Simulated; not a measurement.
# ScAs (model cell, started as wurtzite): phonons and vibrational spectra, part 2 of 2

Aim: the vibrations of ScAs (model cell, started as wurtzite), their spectra, and whether the structure is stable.

DFT PBEsol, scalar-relativistic, plane waves, norm-conserving pseudopotentials.

So far: Starting point; Relaxation, k-mesh 6×6×4, smearing width 0.02 eV. The relaxed cell has a = 4.599, c = 5.334 Å (conventional setting).

The structure was built from a prototype and need not be the compound's stable phase.

## (3) Relaxation, k-mesh 12×12×8, smearing width 0.1 eV

The relaxation is repeated from its end, on the mesh and smearing that suit the cell and gap now reached.

input.yaml reads:

```yaml
crystal:
  lattice:
    - [4.599344227, 0.0, 0.0]
    - [-2.2996721135, 3.9831489413, 0.0]
    - [0.0, 0.0, 5.3343500298]
  atoms:
    - { symbol: Sc, position: [0.3333333333, 0.6666666667, -0.0624995924] }
    - { symbol: Sc, position: [0.6666666667, 0.3333333333, 0.4375004076] }
    - { symbol: As, position: [0.3333333333, 0.6666666667, 0.4374995924] }
    - { symbol: As, position: [0.6666666667, 0.3333333333, 0.9374995924] }
kpoints:
  mp_grid: { grid: [12, 12, 8] }
hamiltonian:
  xc: pbesol
  pseudopotentials: { kind: nc }
scf:
  occupations: { method: gaussian, width: 0.1 }
output:
  forces: true
  stress: true
  eigenvalues: true
relax:
  adjacent_minimum: "off"
  f_tol: 0.005
  max_steps: 80
  cell: { stress_tol: 0.05 }
```

Command:

```console
$ dft run input.yaml --threads 4 --pin off --max-ram 10240MiB --backend cpu --events-out ev --progress --plain --runs-dir out
```

Numbers of over 12 decimals in the logs are rounded to 6 here.

What it wrote:

```text
[...]
Crystal: 4 atoms, lattice volume = 97.725 Å³
Basis set: ecut = 1142.878222 eV, 8621 PW (Γ), exchange–correlation on 108×108×120 points (8 copies of the dense FFT grid, shifted against one another)
Bands: 32, of which v1, the nominal top of the filled ones, is band 26 counted from 1 (25 counted from 0)
Symmetry: 24 space group operations
[...]
--- Relaxed structure (3 steps of the walk, 3 accepted, 1 SCFs on fresh bases) ---
[...]
cell:  # Å, volume = 97.6241 Å³
    - [4.600539, 0.0, 0.0]
    - [-2.300270, 3.984184, 0.0]
    - [0.0, 0.0, 5.326097]
  atoms:
    - { symbol: Sc, position: [0.333333, 0.666667, -0.062500] }
    - { symbol: Sc, position: [0.666667, 0.333333, 0.437500] }
    - { symbol: As, position: [0.333333, 0.666667, 0.437500] }
    - { symbol: As, position: [0.666667, 0.333333, 0.937500] }
[key lines of the parts left out:]
SCF converged after 6 iterations
Free energy (F): -8399.853762 eV
Fermi energy:    8.633213 eV
P = ⅓ Tr σ = -0.0017 GPa (-0.017 kbar)
```

Run time: 63 s. Hardware: 4 threads of Arm Neoverse V1, shared host; peak memory 1.2 GiB.

Relaxation path:

```
step  energy less that of the first step (eV)  largest force component (eV/Å)  pressure (GPa)  volume (Å³)
   1                                   0.0000                          0.0000           -0.09        97.72
   2                                  -0.0001                          0.0000            0.05        97.55
   3                                  -0.0001                          0.0000            0.00        97.62
  4*                                  -0.0001                          0.0000            0.00        97.62
```

Relaxation steps marked * repeat the geometry before them on a plane-wave basis chosen anew for their cell, so energy and pressure can jump there.

The run keeps the 24 symmetry operations that it works with, so distortions that break them were not tested.

```
conventional cell, symmetrised  before  after  change
                         a (Å)   4.599  4.601  +0.0 %
                         b (Å)   4.599  4.601  +0.0 %
                         c (Å)   5.334  5.326  -0.2 %
              volume (Å³/atom)   24.43  24.41  -0.1 %
```

The relaxed structure:

```xyz
4
Lattice="4.6005 0.0000 0.0000 -2.3003 3.9842 0.0000 0.0000 0.0000 5.3261" Properties=species:S:1:pos:R:3 pbc="T T T"
Sc    0.0000    2.6561   -0.3329
Sc    2.3003    1.3281    2.3302
As    0.0000    2.6561    2.3302
As    2.3003    1.3281    4.9932
```

This step gave:

* pressure: -0.001708 GPa
* volume per atom: 24.41 Å³

In this step the volume went from 24.43 to 24.41 Å³/atom.

## (4) Tight relaxation

Phonons need a cell at rest on their own settings, so the relaxation is repeated with tight tolerances on forces and stress on the k mesh and occupations of the first response run.

input.yaml, the sections that differ from step 3:

```yaml
crystal:
  lattice:
    - [4.6005392791, 0.0, 0.0]
    - [-2.3002696396, 3.9841838868, 0.0]
    - [0.0, 0.0, 5.3260967529]
  atoms:
    - { symbol: Sc, position: [0.3333333333, 0.6666666667, -0.0625] }
    - { symbol: Sc, position: [0.6666666667, 0.3333333333, 0.4375] }
    - { symbol: As, position: [0.3333333333, 0.6666666667, 0.4375] }
    - { symbol: As, position: [0.6666666667, 0.3333333333, 0.9375] }
scf:
  occupations: { method: methfessel_paxton, width: 0.2 }
relax:
  adjacent_minimum: "off"
  f_tol: 0.001
  max_steps: 60
  cell: { stress_tol: 0.01 }
# kpoints, hamiltonian, output: as in step 3
```

What it wrote:

```text
[...]
Crystal: 4 atoms, lattice volume = 97.624 Å³
Basis set: ecut = 1142.878222 eV, 8621 PW (Γ), exchange–correlation on 108×108×120 points (8 copies of the dense FFT grid, shifted against one another)
Bands: 32, of which v1, the nominal top of the filled ones, is band 26 counted from 1 (25 counted from 0)
Symmetry: 24 space group operations
[...]
k-points: 95 of 1152
[...]
--- Relaxed structure (1 steps of the walk, 1 accepted, 1 SCFs on fresh bases) ---
[...]
cell:  # Å, volume = 97.6241 Å³
    - [4.600539, 2.8867587327343915e-11, 0.0]
    - [-2.300270, 3.984184, 0.0]
    - [0.0, 0.0, 5.3260967529]
  atoms:
    - { symbol: Sc, position: [0.333333, 0.666667, -0.0625] }
    - { symbol: Sc, position: [0.666667, 0.333333, 0.4375] }
    - { symbol: As, position: [0.333333, 0.666667, 0.4375] }
    - { symbol: As, position: [0.666667, 0.333333, 0.9375] }
[key lines of the parts left out:]
SCF converged after 6 iterations
Free energy (F): -8399.853077 eV
Fermi energy:    8.636259 eV
P = ⅓ Tr σ = -0.0004 GPa (-0.004 kbar)
```

Run time: 36 s. Hardware: 4 threads; peak memory 1.2 GiB.

Little changed from the start: no atom moved by 0.005 Å and no cell edge by 0.1 %.

This step gave:

```
pressure : -3.63e-4 GPa
```

The forces vanish by symmetry and the pressure is 0.000 GPa, within the tolerances set. The cell now holds 24.41 Å³/atom. Within 0.01 Å the structure now has space group P6_3/mmc, not the P6_3mc of the start.

## (5) Modes at Γ

The zone centre comes first: it holds the modes that light can see, as far as symmetry allows. No field response is asked, since the mesh shows no gap.

input.yaml, as its differences from that of step 4:

```diff
@@ -18,9 +18,4 @@
 output:
-  forces: true
-  stress: true
   eigenvalues: true
-relax:
-  adjacent_minimum: "off"
-  f_tol: 0.001
-  max_steps: 60
-  cell: { stress_tol: 0.01 }
+phonons:
+  method: dfpt
```

What it wrote:

```text
zone centre: on kpoints.mp_grid the ground state, and the responses unless they are solved on pairs of k-points, stand on 215 of the mesh's 1152 k-points, reduced under 4 symmetry operations, with k and −k counted as one. Each operation leaves every solved displacement unchanged or reverses it
[...]
Crystal: 4 atoms, lattice volume = 97.624 Å³
Basis set: ecut = 1142.878222 eV, 8621 PW (Γ), exchange–correlation on 108×108×128 points (8 copies of the dense FFT grid, shifted against one another)
Bands: 32, of which v1, the nominal top of the filled ones, is band 26 counted from 1 (25 counted from 0)
Symmetry: 24 space group operations
k-points: 215 of 1152 (irreducible under 4 space group operations, time reversal used)
[...]
SCF iter   1: F=—  HF=-8400.596176 eV  |F-HF|=—  |Δ(HF+E_count)|=         —  Δρ=4.90e-2  dr2=2.42e0  ethr=3.10e-3  ⟨swp⟩=5.4  Hψ=25084  notcnv=0
[...]
SCF iter  12: F=-8399.853077 eV  HF=-8399.853077 eV  |F-HF|=1.82e-12  |Δ(HF+E_count)|=  2.55e-11  S|Δr|=    0.00e0  Δρ=2.84e-8  dr2=4.46e-13  ethr=1.00e-12  ⟨swp⟩=12.9  Hψ=38469  notcnv=0
SCF 1 converged in 12 iterations: F = -8399.853077 eV  dr2 = 4.46e-13
DFPT response loops at Γ: preconditioner auto → Kerker (q_TF=auto, 2.456 Å⁻¹) (partly filled bands, converged f_vac=0.078); β = 1.00, the filter's whole step (`scf.mixing.beta` (0.50) is not read by the response loops under this deck's `scf.mixing.preconditioner`; to damp them name `kerker` or `kerker_dos`, under which they read `scf.mixing.beta`, and type it under 1.00, their step now; both keys bind the ground state too); Broyden in place of MSR1
SCF converged after 12 iterations
[...]
Free energy (F): -8399.853077 eV
[...]
Internal energy: -8399.853029 eV  (E = F + TS)
E sigma→0 (E₀):  -8399.853065 eV
Entropy (-TS):   -0.000048 eV (-0.012 meV/atom)
Fermi energy:    8.636259 eV
[...]
--- Band table (eV; the first three rows and the last of 215) ---
  k-point 0: bands = [... 22 lower, 6.2954, 6.9097, 6.9097, 9.4579, 9.4579, 9.6213, 9.9824, 11.0630, ... 2 higher]
  k-point 1: bands = [... 22 lower, 6.2904, 6.8366, 6.8366, 8.7380, 9.6031, 9.6031, 10.3487, 11.1064, ... 2 higher]
  k-point 2: bands = [... 22 lower, 6.2858, 6.6711, 6.6711, 7.5966, 9.9705, 9.9705, 10.6361, 11.1768, ... 2 higher]
  k-point 214: bands = [... 22 lower, 6.2921, 6.2921, 7.1733, 7.1733, 9.8509, 9.8509, 10.8404, 10.8404, ... 2 higher]
--- Phonons (Γ-DFPT): 4 representative perturbations + reference, on 215 of 1152 k-points (Σ response iterations 12) ---
  k mesh reduced under 4 symmetry operations, with k and −k counted as one. Each operation leaves every solved displacement unchanged or reverses it
  ASR residual: 1.680e-4 → 0.000e0 eV/Å²; symmetrization residual: 1.227e-4 eV/Å²
  ASR residual per site (eV/Å²): 1.68e-4 1.68e-4 3.90e-5 3.90e-5
  Γ frequencies (cm⁻¹): 0.00 0.00 0.00 114.43 114.43 131.13 230.08 240.41 240.41 249.56 249.56 266.93
  non-analytic LO–TO correction: not included (Born effective charges unavailable; polar crystals: no LO–TO splitting at Γ)
```

Wall time 6.4 min (4 threads); peak memory 5.8 GiB; 25 min of CPU time.

The column dr2 measures how far the density is from self-consistency, as an energy; F and HF (Harris–Foulkes) agree once it is small.

Numbers from this step:

```yaml
sum_rule_residual_before_enforcement: 1.68e-4 eV/Å²
point_group: 6/mmm
highest_optical_mode_at_the_zone_centre_no_lo_to_term: 266.9 cm⁻¹
lowest_optical_zone_centre_mode: 114.4 cm⁻¹
```

Patterns of degenerate modes are one choice out of their space. Modes at Γ, with each element's share of the kinetic energy:

```
mode  frequency (cm⁻¹)  symmetry  Sc %  As %
   1               0.0  acoustic    38    62
   2               0.0  acoustic    37    63
   3               0.0  acoustic    38    62
   4             114.4       E2g    31    69
   5             114.4       E2g    31    69
   6             131.1       B1g    37    63
   7             230.1       A2u    62    38
   8             240.4       E2g    69    31
   9             240.4       E2g    69    31
  10             249.6       E1u    63    37
  11             249.6       E1u    63    37
  12             266.9       B1g    63    37
```

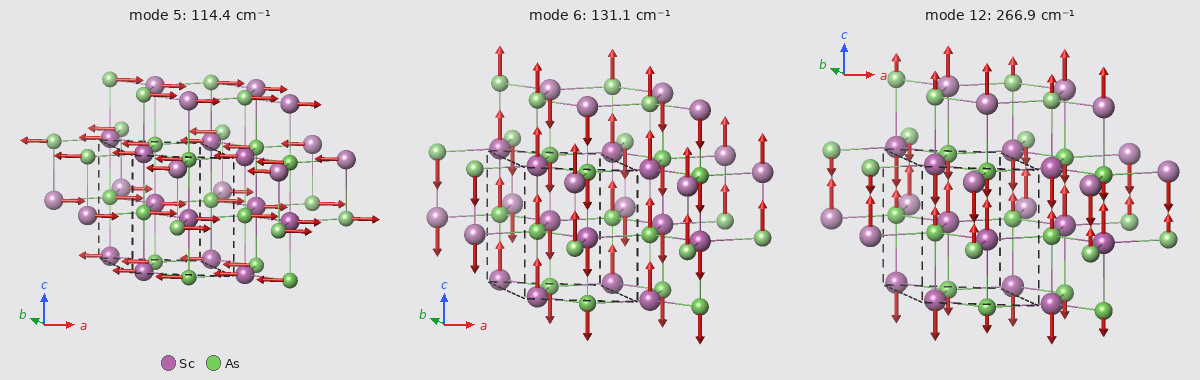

Displacement patterns of modes 5, 6 and 12 at Γ; arrows are exaggerated. 2×2×1 cells are drawn. Some periodic images of atoms are drawn too.

Before it was imposed, the acoustic sum rule was missed by 1.7e-4 eV/Å². Small misses are needed for a sound result but don't prove that mesh and cutoff are converged. The lowest optical mode is real, 114 cm⁻¹.

## (6) The dispersion

The mesh has a single point along some directions, so zone-edge points there are not solved. Linear response on a 2×2×1 q mesh gives force constants as far as a supercell of that size would.

input.yaml, as its differences from that of step 5:

```diff
@@ -21 +21,9 @@
   method: dfpt
+  qmesh: [2, 2, 1]
+  temperatures: { t_max: 1000, t_step: 50 }
+  qpath:
+    path:
+      - [[0.0, 0.0, 0.0], [0.5, 0.0, 0.0], [0.33333333, 0.33333333, 0.0], [0.0, 0.0, 0.0], [0.0, 0.0, 0.5], [0.5, 0.0, 0.5], [0.33333333, 0.33333333, 0.5], [0.0, 0.0, 0.5]]
+      - [[0.5, 0.0, 0.5], [0.5, 0.0, 0.0]]
+      - [[0.33333333, 0.33333333, 0.5], [0.33333333, 0.33333333, 0.0]]
+    npoints: 10
```

What it wrote:

```text
Warning: phonons: the dynamical matrix that this run interpolates holds no multipole term above the dipole-dipole one, and a site of this crystal is no centre of inversion, so its interpolated transverse optical and acoustic branches and sound speeds can stay off near Gamma, and the density of states and the thermodynamics with them. What a run solves at a wave vector of phonons.qpoints, Gamma apart, where the deck admits one, is free of this, and under fd what a larger phonons.supercell samples
[...]
Crystal: 4 atoms, lattice volume = 97.624 Å³
Basis set: ecut = 1142.878222 eV, 8621 PW (Γ), exchange–correlation on 108×108×128 points (8 copies of the dense FFT grid, shifted against one another)
Bands: 32, of which v1, the nominal top of the filled ones, is band 26 counted from 1 (25 counted from 0)
Symmetry: 24 space group operations
k-points: 95 of 1152
[...]
SCF iter   1: F=—  HF=-8400.596092 eV  |F-HF|=—  |Δ(HF+E_count)|=         —  Δρ=4.90e-2  dr2=2.42e0  ethr=3.10e-3  ⟨swp⟩=5.4  Hψ=11105  notcnv=0
[...]
SCF iter  12: F=-8399.853077 eV  HF=-8399.853077 eV  |F-HF|=1.82e-12  |Δ(HF+E_count)|=  2.73e-11  S|Δr|=    0.00e0  Δρ=2.72e-8  dr2=4.40e-13  ethr=1.00e-12  ⟨swp⟩=12.9  Hψ=17013  notcnv=0
SCF 1 converged in 12 iterations: F = -8399.853077 eV  dr2 = 4.40e-13
[...]
SCF iter   7: F=-8399.853077 eV  HF=-8399.853077 eV  |F-HF|=3.64e-12  |Δ(HF+E_count)|=  1.82e-12  S|Δr|=    0.00e0  Δρ=1.21e-7  dr2=9.00e-12  ethr=1.00e-12  ⟨swp⟩=1.3  Hψ=3494  notcnv=0
SCF 2 converged in 7 iterations: F = -8399.853077 eV  dr2 = 9.00e-12
phonons: the bands overlap, so this run is a metal and interpolates without the dipole-dipole term. If the crystal is really an insulator or semiconductor, its LO-TO splitting is missing
NSCF: frozen V_eff on 95 k-points
[...]
DFPT response loops at q = (0, 0, 0) (fractional): preconditioner auto → Kerker (q_TF=auto, 2.456 Å⁻¹) (partly filled bands, converged f_vac=0.078); β = 1.00, the filter's whole step (`scf.mixing.beta` (0.50) is not read by the response loops under this deck's `scf.mixing.preconditioner`; to damp them name `kerker` or `kerker_dos`, under which they read `scf.mixing.beta`, and type it under 1.00, their step now; both keys bind the ground state too); Broyden in place of MSR1
[...]
SCF converged after 12 iterations
[...]
Free energy (F): -8399.853077 eV
[...]
Internal energy: -8399.853029 eV  (E = F + TS)
E sigma→0 (E₀):  -8399.853065 eV
Entropy (-TS):   -0.000048 eV (-0.012 meV/atom)
Fermi energy:    8.636259 eV
[...]
--- Band table (eV; the first three rows and the last of 95) ---
  k-point 0: bands = [... 22 lower, 6.2954, 6.9097, 6.9097, 9.4579, 9.4579, 9.6213, 9.9824, 11.0630, ... 2 higher]
  k-point 1: bands = [... 22 lower, 6.2904, 6.8366, 6.8366, 8.7380, 9.6031, 9.6031, 10.3487, 11.1064, ... 2 higher]
  k-point 2: bands = [... 22 lower, 6.2858, 6.6711, 6.6711, 7.5966, 9.9705, 9.9705, 10.6361, 11.1768, ... 2 higher]
  k-point 94: bands = [... 22 lower, 6.1288, 6.1288, 7.2809, 7.2809, 9.6521, 9.6521, 11.0372, 11.0372, ... 2 higher]
--- Phonons (Γ-DFPT): 4 representative perturbations + reference (Σ response iterations 12) ---
  ASR residual: 1.845e-4 → 0.000e0 eV/Å²; symmetrization residual: 1.427e-4 eV/Å²
  ASR residual per site (eV/Å²): 1.50e-4 1.50e-4 1.84e-4 1.84e-4
[...]
--- Phonons (arbitrary-q DFPT): 2 irreducible q on the 2×2×1 mesh ---
  q = [0.0000, 0.0000, 0.0000] (star 1, of the zone-centre solve; hermiticity 3.62e-5, symmetrization 1.11e-10): -0.00 -0.00 0.00 114.43 114.43 131.13 230.08 240.41 240.41 249.56 249.56 266.93
  q = [0.0000, -0.5000, 0.0000] (star 3, 6 solved perturbations on 215 of 1152 k-point pairs; hermiticity 1.28e-6, symmetrization 2.69e-10, the responses' own estimated error 1.9e-4 eV/Å²): 22.05 82.27 111.60 117.66 148.90 177.51 230.60 240.61 242.77 252.52 263.24 264.71
  sum rule: each row above includes the acoustic sum rule's correction from the zone centre's row sums; it moved no ω² by more than (0.95 cm⁻¹)²
  mesh force constants: q→R imaginary residual 1.19e-17; ASR residual 1.845e-4 → 0.000e0 eV/Å²; symmetrization residual 1.155e-14 eV/Å²
  interpolated dispersion: 93 rows × 12 modes
  density of states and harmonic sums: on the 16×16×12 q-mesh, interpolated from the force constants of a 2×2×1 supercell (no non-analytic term)
  largest difference from the sums on the solved wave vectors: F 7.12e-2 eV, S 1.36e-4 and C_V 6.45e-5 eV/K
  zero-point energy: 0.134390 eV/cell   skipped modes (ω ≤ 0): 3   left out of the sums: 8.14e-5 of the cell's modes: C_V's classical limit lies that fraction below 3 k_B per atom; for a crystal, a wire or a layer, F and S can be off by more, and a phonons.interpolated_qmesh denser along its periods is the remedy for the sampling
```

The job ended after 12 min (4 threads; peak memory 5.3 GiB).

Numbers from this step:

```
sum-rule residual before enforcement                          : 1.84e-4 eV/Å²
lowest mode on the q mesh (acoustic modes at Γ apart)         : 22.05 cm⁻¹
highest frequency at a solved wavevector (no LO-TO term at Γ) : 266.9 cm⁻¹
```

Frequencies (cm⁻¹) solved at each irreducible wavevector; negative means imaginary. Frequencies by wavevector, by row:

```
q in reciprocal lattice units  star  mode 1  mode 2  mode 3  mode 4  mode 10  mode 11  mode 12
                        0 0 0     1       0       0       0   114.4    249.6    249.6    266.9
                     0 -0.5 0     3    22.1    82.3   111.6   117.7    252.5    263.2    264.7
```

Symmetry leaves 2 wavevectors to solve. The lowest mode among them, the acoustic zeros apart, lies at q = (0, -0.5, 0) and is real, 22.1 cm⁻¹.

## (7) Results

```
space group after relaxation (within 0.01 Å)            : P6_3/mmc
volume per atom                                         : 24.4 Å³
electronic character                                    : no gap on this mesh
highest optical mode at the zone centre (no LO-TO term) : 267 cm⁻¹
lowest optical zone-centre mode                         : 114 cm⁻¹
lowest mode on the q mesh (acoustic modes at Γ apart)   : 22.1 cm⁻¹
imaginary modes on the 2×2×1 q mesh                     : none
```

The structure is a minimum as far as tested: no mode is imaginary at the 2 irreducible wavevectors of the 2×2×1 mesh, and the softest away from the acoustic zeros lies at 22 cm⁻¹. The optical modes at Γ span 114 to 267 cm⁻¹. The q mesh is too sparse to interpolate, so only the solved wavevectors are given. The relaxed cell left the space group of the starting entry, even within 0.1 Å, so it may not be the phase that the entry, or a measurement on it, describes. With no gap, or one that is small against the smearing, the frequencies hang on the k mesh and the smearing, most of all near Kohn anomalies. The starting cell was built on a prototype and not taken from a measurement, so the phase need not exist. These are harmonic frequencies at zero temperature: anharmonic shifts, linewidths and thermal expansion are left out.

[Logs are printed without paths, hosts, clocks, repeated set-up lines and the standing remarks that a program may print on its own settings, such as how far it seeks lower states.]

[Hosts, paths, dates, database ids (printed as entryN), source tags and the programs' standing remarks are cut or masked in the printed files.]
